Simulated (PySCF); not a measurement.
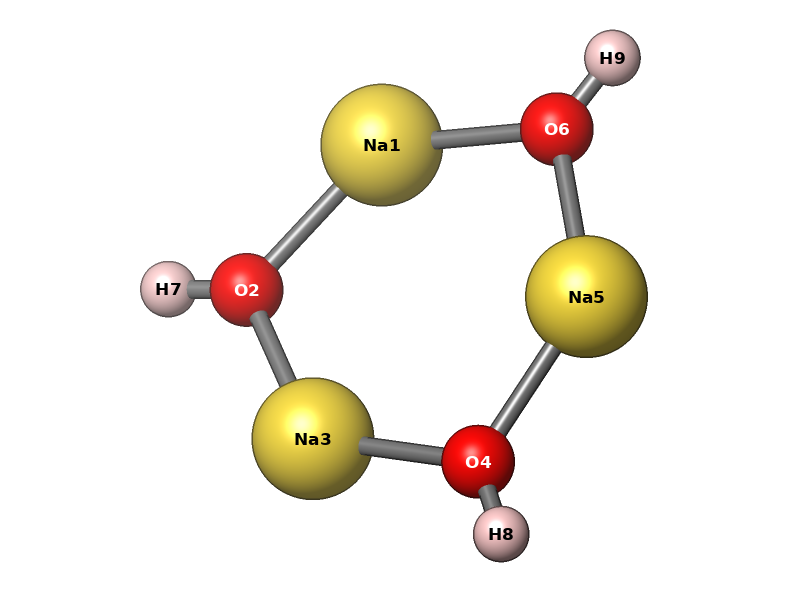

Computed geometry: PBE0-D3(BJ)/def2-SVP optimisation. No frequency run is at hand to confirm it as a minimum. Properties computed with B3LYP/pcJ-1 indirect spin-spin coupling, non-relativistic, gas phase (PySCF 2.14.0). Isotopes: 1H, 17O.

Give the spin–spin coupling constants of these pairs, with the number of bonds between them: O2/H7, O4/H8, O6/H9, O2/O4, O2/O6, O4/O6.

| pair | bonds apart | J (Hz) |
| --- | --- | --- |
| O2, H7 | 1 | −75.0 |
| O4, H8 | 1 | −75.1 |
| O6, H9 | 1 | −75.0 |
| O2, O4 | 2 | 1.2 |
| O2, O6 | 2 | 1.2 |
| O4, O6 | 2 | 1.2 |

The B3LYP/pcJ-1 indirect spin-spin coupling run behind this (9 atoms in its input) needed 22 s (wall time) on one thread (processor not recorded).
